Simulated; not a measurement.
## MgAs2 (built on the sites of a database entry of SrN2), mode at Γ of 89.6i cm⁻¹, pattern of space group no. 5: energy from the parent against largest atomic shift, fitted and tested on a withheld row

System: MgAs2 (built on the sites of a database entry of SrN2), mode at Γ of 89.6i cm⁻¹, pattern of space group no. 5, 2 Mg and 4 As in the cell. Cell as run: a = 4.951, b = 4.951, c = 5.425 Å, angles 91.9, 91.9, 63.4°, 6 atoms. From the study “MgAs2 in C2/m, a phase reached by a soft mode: following an unstable mode”.

Method: DFT PBE+D3(BJ), scalar-relativistic, plane waves, PAW. Settings shared by all rows: cutoff 420 eV, 8×8×8 k-mesh, Methfessel-Paxton occupations, smearing width 0.2 eV. Each path keeps the symmetry of its pattern, so a lower phase may lie along a pattern not tried. The starting cell was built on a prototype and not taken from a measurement, so the phase need not exist.

The table, with one value held back:

```
largest atomic shift (Å)  energy from the parent (meV/atom)
                       0                               0.00
                    0.04                              -1.16
                    0.08                              -4.20
                    0.14                              -8.24
                    0.22                                  ?
                    0.32                              33.67
```

What energy from the parent should the row at largest atomic shift = 0.22 Å hold? Fit a suitable law to the other rows.

**Law.** Measured from the parent, where it is zero, the energy is expanded in even powers of the amplitude, as for a mode whose two signs are alike. In symbols, E = c2 u² + c4 u⁴ + c6 u⁶, with energy from the parent in meV/atom.

**Fit.** Least squares on 4 rows gives c2 = -778.95, c4 = 20058.3 and c6 = -90237.8.

```csv
largest atomic shift (Å),computed,fit,computed − fit
0.04,-1.16,-1.195,0.035
0.08,-4.20,-4.187,-0.013
0.14,-8.24,-8.241,0.001
0.32,33.67,33.670,0.000
```

The quadratic term is negative, so the parent is unstable along this mode; the fit's minimum lies at u = 0.152 Å, 8.4 meV/atom down.

**Prediction.** At largest atomic shift = 0.22 Å the law predicts -0.945 meV/atom. The computed value is -3.20 meV/atom, 2.255 below the prediction. The row lies between fitted rows, so this is an interpolation.

So the prediction fails: the law follows the fitted rows but not this one.

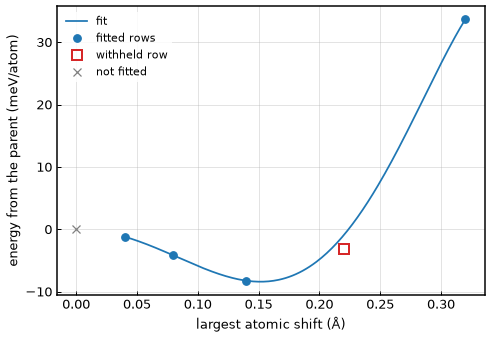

The rows, the fitted law and the withheld row.

Wall times in the study that this comes from, which may hold more runs than are used here (PBE+D3(BJ), MgAs2, cutoff 420 eV), all on 8 threads of AMD EPYC 9R14 (Zen 4), shared host:

| run | atoms | k-mesh | q-mesh | runs | wall time |
| --- | --- | --- | --- | --- | --- |
| SCF | 3 | 8×8×8 | – | 1 | 0.68 s |
| cell relaxation | 3 | 8×8×8 | – | 1 | 7 s |
| cell relaxation | 3 | 16×16×16 | – | 3 | 8.8 to 26 s each |
| DFPT phonons | 3 | 16×16×16 | – | 1 | 41 s |
| DFPT phonons | 3 | 16×16×16 | 4×4×4 | 1 | 33 min |
| SCF | 6 | 8×8×8 | – | 20 | 2 to 5 s each |
| cell relaxation | 6 | 8×8×8 | – | 4 | 7.1 to 26 s each |
| DFPT phonons | 6 | 8×8×8 | – | 2 | 49 to 72 s each |
| SCF | 12 | 8×8×4 | – | 8 | 7.3 to 11 s each |
| cell relaxation | 12 | 8×8×4 | – | 1 | 6.1 min |

[Logs are printed without paths, hosts, clocks, repeated set-up lines and the standing remarks that a program may print on its own settings, such as how far it seeks lower states.]

[Hosts, paths, dates, database ids (printed as entryN), source tags and the programs' standing remarks are cut or masked in the printed files.]
